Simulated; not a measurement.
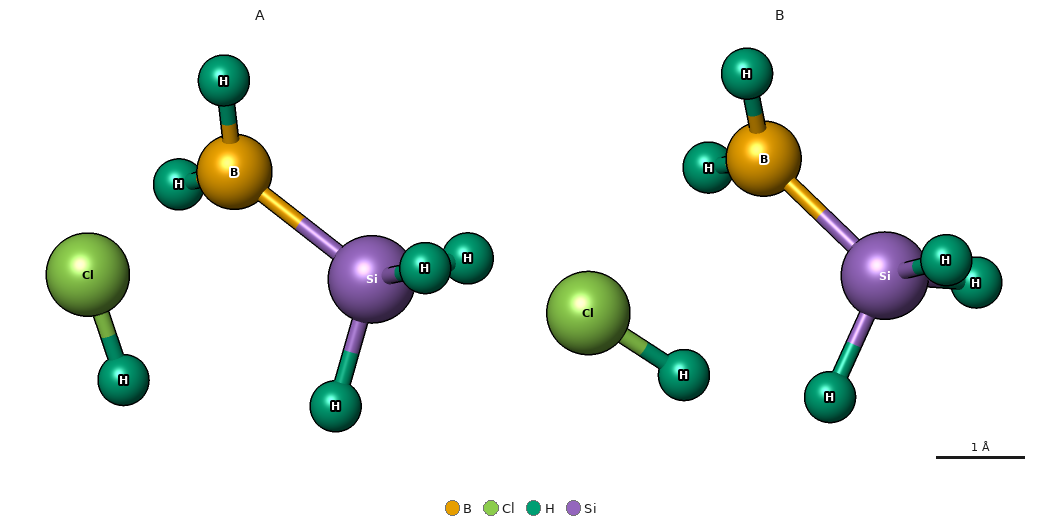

Two geometries of BSiH6Cl, drawn at one scale. One is the start of a relaxation, the other its converged end. A ball-and-stick model, seen at a tilt.

Method: RKS BLYP-D4/cc-pVDZ. Settings: no spin polarisation; force threshold 0.03 eV/Å; at most 50 steps.

**Which geometry has the lower energy?**

Structure A is the relaxed one. The run was meant to prepare an end point of a later path (reaction) calculation, from a guessed geometry; whether the relaxed structure still is that end point isn't judged here. The atom that moves furthest after the best rigid fit is the Cl atom (0.49 Å). By element the largest moves are Cl 0.49 Å, H 0.47 Å, B 0.19 Å, Si 0.09 Å. Near-neighbour distances that change, for instance: B–Cl 3.054 → 2.497 Å, B–Si 1.977 → 2.030 Å, Cl–H 1.350 → 1.312 Å, H–Si 1.526 → 1.519 Å. Over 14 geometry steps the energy falls by 0.106 eV. Largest force component: 0.75 eV/Å at the start, 0.019 eV/Å at the end.

Run time: the BLYP-D4/cc-pVDZ relaxation behind this (9 atoms in its input) took 41 s on one thread of Arm Neoverse V2, with a peak memory of 0.12 GiB. The host was shared, so the time is rough. The program was a development build.
